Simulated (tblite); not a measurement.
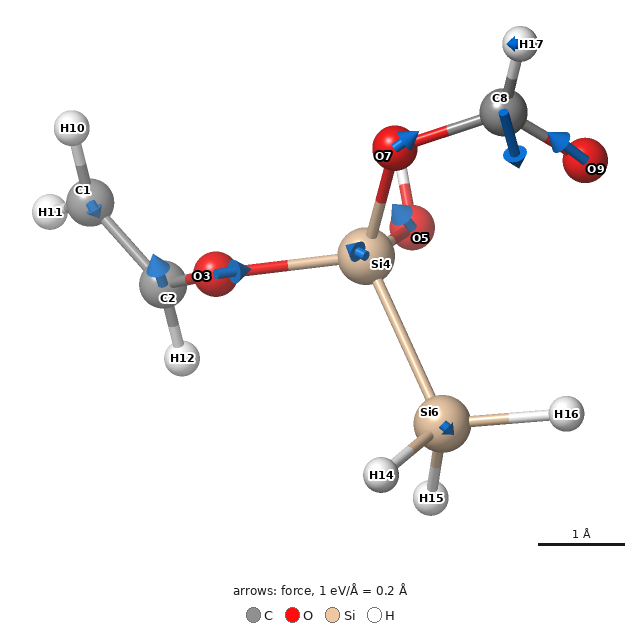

Starting geometry of C3H8O4Si2 with the computed forces as blue arrows. A ball-and-stick model, seen at a tilt.

These are results of GFN2-xTB geometry optimisation, gas phase in tblite, not measurements. 

What follows when this structure is relaxed?

Answer. It isn't relaxed: the largest force vector, on a C atom, is 4.63 eV/Å. The final displacements have little in common with the starting forces (cosine between the two patterns 0.24). The atom that moves furthest after the best rigid fit is an O atom (1.72 Å). By element the largest moves are O 1.72 Å, H 1.15 Å, Si 0.60 Å, C 0.50 Å. Near-neighbour distances that change, for instance: O–Si 1.771 → 1.633 Å, C–O 1.377 → 1.295 Å, O–Si 1.702 → 1.624 Å, Si–Si 2.234 → 2.284 Å. Among the angles between lasting bonds that change: C–O–Si 116.3° → 129.2°, O–Si–Si 106.9° → 119.6°, O–C–H 122.8° → 111.5°. Among other motions, groups turn about C–O by about 65°, O–Si by about 55°, O–Si by about 50°. The energy falls by 1.171 eV in 184 geometry steps.

Run time: the GFN2-xTB geometry optimisation behind this (17 atoms in its input) took 1.6 s (wall time) on one thread of Arm Neoverse V1, with a peak memory of 0.18 GiB. The host was shared with other jobs, which can slow a run.
